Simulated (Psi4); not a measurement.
## Property calculation of PH

- system: PH, multiplicity 3, SMILES [PH]
- method: CASSCF/cc-pVTZ, ROHF (Psi4 1.11)

The geometry comes from this level: GFN2-xTB.

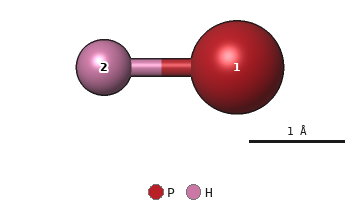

Fig. 1: The input geometry (ball-and-stick view, seen on its broad side; atoms are numbered from 1 in the order of the input). Bond lengths as drawn: H–P 1.40 Å.

Input file (input.in):
```
memory 1600 mb

molecule {
  0 3
  P      0.00000000     0.00000000     0.00000000
  H      0.00000000     0.00000000     2.64385913
  units au
  symmetry c1
}

set reference rohf
set puream true
set scf_type df
set restricted_docc [6]
set active [4]
set mcscf_type df
set mcscf_maxiter 80
set mcscf_r_convergence 0.0001
set mcscf_e_convergence 1e-06
set nat_orbs true
set maxiter 150

e_tot, wfn = energy("casscf/cc-pVTZ", return_wfn=True)
oeprop(wfn, "DIPOLE", "QUADRUPOLE", "MULLIKEN_CHARGES", "LOWDIN_CHARGES", title="CASSCF")
```

Machine: 1 thread of Intel Xeon (Granite Rapids), 64 GiB of memory available, shared host.

Launch command:
```bash
psi4 -i input.in -o input.out -n 1
```

Log:
```
Psi4 1.11 release

   => Loading Basis Set <=

    Name: CC-PVTZ
    Role: ORBITAL
    Keyword: BASIS

         ---------------------------------------------------------
                                   SCF
                             ROHF Reference
                        1 Threads,   1525 MiB Core
         ---------------------------------------------------------

  ==> Geometry <==

    Molecular point group: c1
    Full point group: C_inf_v

    Geometry (in Bohr), charge = 0, multiplicity = 3:

       Center              X                  Y                   Z               Mass
    ------------   -----------------  -----------------  -----------------  -----------------
         P            0.000000000000     0.000000000000    -0.083315046572    30.973761998420
         H            0.000000000000     0.000000000000     2.560544083428     1.007825032230

  Running in c1 symmetry.

  Rotational constants: A = ************  B =      8.82345  C =      8.82345 [cm^-1]
  Rotational constants: A = ************  B = 264520.43248  C = 264520.43248 [MHz]
  Nuclear repulsion =    5.673524670733875

  Charge       = 0
  Multiplicity = 3
  Electrons    = 16
  Nalpha       = 9
  Nbeta        = 7

  ==> Algorithm <==

  SCF Algorithm Type is DF.
  DIIS enabled.
  MOM disabled.
  Fractional occupation disabled.
  Guess Type is SAD.
  Energy threshold   = 1.00e-08
  Density threshold  = 1.00e-08
  Integral threshold = 1.00e-12

  ==> Primary Basis <==

  Basis Set: CC-PVTZ
    Blend: CC-PVTZ
    Number of shells: 18
    Number of basis functions: 48
    Number of Cartesian functions: 54
    Spherical Harmonics?: true
    Max angular momentum: 3

   => Loading Basis Set <=

    Name: (CC-PVTZ AUX)
    Role: JKFIT
    Keyword: DF_BASIS_SCF

  ==> Integral Setup <==

  DFHelper Memory: AOs need 0.003 GiB; user supplied 1.118 GiB.
  SCF_SUBTYPE=INCORE selected. In-core MEM_DF algorithm will be used.
  Using in-core AOs.

  ==> MemDFJK: Density-Fitted J/K Matrices <==

    J tasked:                   Yes
    K tasked:                   Yes
    wK tasked:                   No
    Memory [MiB]:              1144
    Algorithm:                 Core
    Schwarz Cutoff:           1E-12
    Mask sparsity (%):       0.0000
    Fitting Condition:        1E-10

   => Auxiliary Basis Set <=

  Basis Set: (CC-PVTZ AUX)
    Blend: CC-PVTZ-JKFIT
    Number of shells: 47
    Number of basis functions: 151
    Number of Cartesian functions: 180
    Spherical Harmonics?: true
    Max angular momentum: 4

  Minimum eigenvalue in the overlap matrix is 4.0496214789E-03.
  Reciprocal condition number of the overlap matrix is 1.0251781575E-03.
    Using symmetric orthogonalization.

  ==> Pre-Iterations <==

  SCF Guess: Superposition of Atomic Densities via on-the-fly atomic UHF (no occupation information).

   -------------------------
    Irrep   Nso     Nmo
   -------------------------
     A         48      48
   -------------------------
    Total      48      48
   -------------------------

  ==> Iterations <==

                           Total Energy        Delta E     RMS |[F,P]|

   @DF-ROHF iter SAD:  -340.68938836978623   -3.40689e+02   0.00000e+00
   @DF-ROHF iter   1:  -341.28149221688454   -5.92104e-01   1.87546e-03 DIIS
   @DF-ROHF iter   2:  -341.28967389466146   -8.18168e-03   4.42918e-04 DIIS
   @DF-ROHF iter   3:  -341.29032413457014   -6.50240e-04   1.31562e-04 DIIS
   @DF-ROHF iter   4:  -341.29044352352111   -1.19389e-04   3.34392e-05 DIIS
   @DF-ROHF iter   5:  -341.29045037477795   -6.85126e-06   4.81538e-06 DIIS
   @DF-ROHF iter   6:  -341.29045052162013   -1.46842e-07   1.01586e-06 DIIS
   @DF-ROHF iter   7:  -341.29045052747045   -5.85032e-09   2.24439e-07 DIIS
   @DF-ROHF iter   8:  -341.29045052779389   -3.23439e-10   4.09131e-08 DIIS
   @DF-ROHF iter   9:  -341.29045052780361   -9.72022e-12   3.90580e-09 DIIS
  Energy and wave function converged.

  ==> Post-Iterations <==

    Orbital Energies [Eh]
    ---------------------

    Doubly Occupied:

       1A    -79.960753     2A     -7.503293     3A     -5.393988
       4A     -5.393988     5A     -5.393969     6A     -0.775770
       7A     -0.458329

    Singly Occupied:

       8A     -0.157240     9A     -0.157240

    Virtual:

      10A      0.160178    11A      0.293990    12A      0.418814
      13A      0.418962    14A      0.418962    15A      0.439538
      16A      0.439538    17A      0.463735    18A      0.463735
      19A      0.541733    20A      0.762927    21A      1.013592
      22A      1.013592    23A      1.286384    24A      1.513285
      25A      1.513285    26A      1.525428    27A      1.525428
      28A      1.582537    29A      1.582537    30A      1.588790
      31A      1.588790    32A      1.744312    33A      1.844363
      34A      1.844363    35A      1.897859    36A      2.240314
      37A      2.240314    38A      2.416085    39A      2.787260
      40A      3.569017    41A      3.569017    42A      3.672441
      43A      3.912155    44A      3.912155    45A      4.246861
      46A      4.246861    47A      4.408918    48A      5.256972

    Final Occupation by Irrep:
              A
    DOCC [     7 ]
    SOCC [     2 ]
    NA   [     9 ]
    NB   [     7 ]

  @DF-ROHF Final Energy:  -341.29045052780361

   => Energetics <=

    Nuclear Repulsion Energy =              5.6735246707338751
    One-Electron Energy =                -483.4114692672742422
    Two-Electron Energy =                 136.4474940687367450
    Total Energy =                       -341.2904505278036140

Computation Completed

Properties will be evaluated at   0.000000,   0.000000,   0.000000 [a0]

Properties computed using the SCF density matrix

 Multipole Moments:

 ------------------------------------------------------------------------------------
     Multipole            Electronic (a.u.)      Nuclear  (a.u.)        Total (a.u.)
 ------------------------------------------------------------------------------------

 L = 1.  Multiply by 2.5417464519 to convert [e a0] to [Debye]
 Dipole X            :         -0.0000000            0.0000000           -0.0000000
 Dipole Y            :         -0.0000000            0.0000000           -0.0000000
 Dipole Z            :         -1.0857813            1.3108184            0.2250370
 Magnitude           :                                                    0.2250370

 ------------------------------------------------------------------------------------

	total time  =          1 seconds =       0.02 minutes
  Constructing Basis Sets for MCSCF...

   => Loading Basis Set <=

    Name: (CC-PVTZ AUX)
    Role: JKFIT
    Keyword: DF_BASIS_SCF

         ---------------------------------------------------------
                Multi-Configurational Self-Consistent Field
                            (a 'D E T C I' module)

         ---------------------------------------------------------

Warning: iopen=0,opentype!=closed. Making iopen=1

   ==> Parameters <==

    EX LEVEL       =        4      H0 BLOCKSIZE  =     1000
    VAL EX LEVEL   =        0      H0 GUESS SIZE =     1000
    H0COUPLINGSIZE =        0      H0 COUPLING   =       NO
    MAXITER        =       12      NUM PRINT     =       20
    NUM ROOTS      =        1      ICORE         =        1
    PRINT LVL      =        1      FCI           =      YES
    R CONV         = 1.00e-07      MIXED         =      YES
    E CONV         = 1.00e-06      MIXED4        =      YES
    R4S            =       NO      REPL OTF      =       NO
    DIAG METHOD    =      SEM      FOLLOW ROOT   =        0
    PRECONDITIONER = DAVIDSON      UPDATE        = DAVIDSON
    S              =   1.0000      Ms0           =       NO
    GUESS VECTOR   =  H0BLOCK      OPENTYPE      = HIGHSPIN
    COLLAPSE SIZE  =        1      HD AVG        = EVANGELISTI
    MAX NUM VECS   =       13      REF SYM       =     AUTO
    IOPEN        =      YES

    EX ALLOW       =  1  1  1  1
    STATE AVERAGE  =  0(1.00)

   ==> CI Orbital and Space information <==

   ------------------------------------
               Space    Total     A
   ------------------------------------
                 Nso       48    48
                 Nmo       48    48
               Ndocc        7     7
               Nsocc        2     2
   ------------------------------------
               MCSCF Spaces
   ------------------------------------
         Frozen DOCC        0     0
     Restricted DOCC        6     6
              Active        4     4
     Restricted UOCC       38    38
         Frozen UOCC        0     0
   ------------------------------------

   ==> Setting up CI strings <==

    There are 4 alpha and 4 beta strings
    The CI space requires 16 (1.60E+01) determinants and 1 blocks

   ==> Setting up DF-MCSCF integrals <==

  DFHelper Memory: AOs need 0.003 GiB; user supplied 1.192 GiB.
  SCF_SUBTYPE=INCORE selected. In-core MEM_DF algorithm will be used.
  Using in-core AOs.

  ==> MemDFJK: Density-Fitted J/K Matrices <==

    J tasked:                   Yes
    K tasked:                   Yes
    wK tasked:                   No
    Memory [MiB]:              1220
    Algorithm:                 Core
    Schwarz Cutoff:           1E-12
    Mask sparsity (%):       0.0000
    Fitting Condition:        1E-10

   => Auxiliary Basis Set <=

  Basis Set: (CC-PVTZ AUX)
    Blend: CC-PVTZ-JKFIT
    Number of shells: 47
    Number of basis functions: 151
    Number of Cartesian functions: 180
    Spherical Harmonics?: true
    Max angular momentum: 4

  DFHelper Memory: AOs need 0.003 GiB; user supplied 1.192 GiB.
  SCF_SUBTYPE=INCORE selected. In-core MEM_DF algorithm will be used.
  Using in-core AOs.

   ==> Starting DF-MCSCF iterations <==

           Iter         Total Energy       Delta E   Orb RMS    CI RMS  NCI NORB
   @DF-MCSCF  1:   -341.292416591784   -1.9661e-03  7.03e-04  1.79e-14    1    1  Initial CI
   @DF-MCSCF  2:   -341.301271070445   -8.8545e-03  2.30e-03  5.95e-15    3    1  TS
   @DF-MCSCF  3:   -341.302407607340   -1.1365e-03  8.99e-04  9.43e-16    3    1  TS
   @DF-MCSCF  4:   -341.302769262005   -3.6165e-04  4.33e-04  9.22e-15    3    1  TS, DIIS
   @DF-MCSCF  5:   -341.303127375172   -3.5811e-04  4.58e-04  1.47e-14    3    1  TS, DIIS
   @DF-MCSCF  6:   -341.302958115489    1.6926e-04  4.12e-04  3.21e-15    3    1  TS, DIIS
   @DF-MCSCF  7:   -341.302421603136    5.3651e-04  2.49e-04  8.14e-16    3    1  TS, DIIS
   @DF-MCSCF  8:   -341.302446689411   -2.5086e-05  1.59e-04  1.40e-14    3    1  TS, DIIS
   @DF-MCSCF  9:   -341.302419274303    2.7415e-05  1.56e-04  2.22e-14    3    1  TS, DIIS
   @DF-MCSCF 10:   -341.302423285627   -4.0113e-06  4.95e-05  2.04e-14    3    1  TS, DIIS
   @DF-MCSCF 11:   -341.302422068732    1.2169e-06  1.37e-05  1.95e-14    3    1  TS, DIIS
   @DF-MCSCF 12:   -341.302422018929    4.9803e-08  5.30e-06  1.55e-14    3    1  TS, DIIS

          @DF-MCSCF has converged!

   @DF-MCSCF Final Energy: -341.302422018929178

   Computing CI Natural Orbitals

   ==> Starting CI iterations <==

    H0 Block Eigenvalue = -341.30242202

    Simultaneous Expansion Method (Block Davidson Method)
    Using 1 initial trial vectors

     Iter   Root       Total Energy       Delta E      C RMS

   @CI  0:     0   -341.302422018929   -3.8556E+00   3.9386E-14
    Warning: Norm of correction (root 0) is < 1.0E-13
   @CI  1:     0   -341.302422018929   0.0000E+00   1.5809E-14 c

   ==> Energetics <==

    SCF energy =         -341.290450527803614
    Total MCSCF energy = -341.302422018929178

   ==> MCSCF root 0 information <==

    MCSCF Root 0 energy =  -341.302422018929178

   Active Space Natural occupation numbers:

         A   1.974650         A   1.000000         A   1.000000
         A   0.025350

   The 16 most important determinants:

    *   1    0.993339  (    0,    0)  7AX 8AA 9AA
    *   2   -0.109872  (    3,    3)  8AA 9AA 10AX
    *   3   -0.017365  (    0,    3)  7AA 8AA 9AA 10AB
    *   4    0.017365  (    3,    0)  7AB 8AA 9AA 10AA
    *   5    0.017365  (    2,    1)  7AA 8AB 9AA 10AA
    *   6   -0.017365  (    1,    2)  7AA 8AA 9AB 10AA

Properties will be evaluated at   0.000000,   0.000000,   0.000000 [a0]

Properties computed using the CASSCF density matrix

 Multipole Moments:

 ------------------------------------------------------------------------------------
     Multipole            Electronic (a.u.)      Nuclear  (a.u.)        Total (a.u.)
 ------------------------------------------------------------------------------------

 L = 1.  Multiply by 2.5417464519 to convert [e a0] to [Debye]
 Dipole X            :          0.0000000            0.0000000            0.0000000
 Dipole Y            :         -0.0000000            0.0000000           -0.0000000
 Dipole Z            :         -1.0996001            1.3108184            0.2112183
 Magnitude           :                                                    0.2112183

 ------------------------------------------------------------------------------------

Properties will be evaluated at   0.000000,   0.000000,   0.000000 [a0]

Properties computed using the CASSCF density matrix

 Multipole Moments:

 ------------------------------------------------------------------------------------
     Multipole            Electronic (a.u.)      Nuclear  (a.u.)        Total (a.u.)
 ------------------------------------------------------------------------------------

 L = 1.  Multiply by 2.5417464519 to convert [e a0] to [Debye]
 Dipole X            :          0.0000000            0.0000000            0.0000000
 Dipole Y            :         -0.0000000            0.0000000           -0.0000000
 Dipole Z            :         -1.0996001            1.3108184            0.2112183
 Magnitude           :                                                    0.2112183

 L = 2.  Multiply by 1.3450342976 to convert [e a0^2] to [Debye ang]
 Quadrupole XX       :        -10.6505113            0.0000000          -10.6505113
 Quadrupole XY       :          0.0000000            0.0000000            0.0000000
 Quadrupole XZ       :         -0.0000000            0.0000000           -0.0000000
 Quadrupole YY       :        -10.6505113            0.0000000          -10.6505113
 Quadrupole YZ       :         -0.0000000            0.0000000           -0.0000000
 Quadrupole ZZ       :        -17.0399378            6.6605070          -10.3794309
 Traceless XX        :          2.1298089           -2.2201690           -0.0903601
 Traceless YY        :          2.1298089           -2.2201690           -0.0903601
 Traceless ZZ        :         -4.2596177            4.4403380            0.1807203

 ------------------------------------------------------------------------------------
  Mulliken Charges: (a.u.)
   Center  Symbol    Alpha    Beta     Spin     Total
       1     P     8.49900  6.53788  1.96112 -0.03689
       2     H     0.50100  0.46212  0.03888  0.03689

   Total alpha =  9.00000, Total beta =  7.00000, Total charge =  0.00000

  Lowdin Charges: (a.u.)
   Center  Symbol    Alpha    Beta     Spin     Total
       1     P     8.36444  6.44734  1.91710  0.18823
       2     H     0.63556  0.55266  0.08290 -0.18823

  Total alpha =  9.00000, Total beta =  7.00000, Total charge =  0.00000

    Psi4 run time: 0:00:02.74
```

Summary:

| quantity | value |
| --- | --- |
| outcome | converged |
| total energy | −341.302422 hartree |
| SCF energy | −341.290451 hartree |
| CASSCF energy | −341.302422 hartree |
| correlation energy | −0.011971 hartree |
| basis functions | 48 |
| wall time | 3.6 s |
| peak memory | 0.28 GiB |

The record of the run, not the program, notes: active space taken by orbital order; may be a local solution.
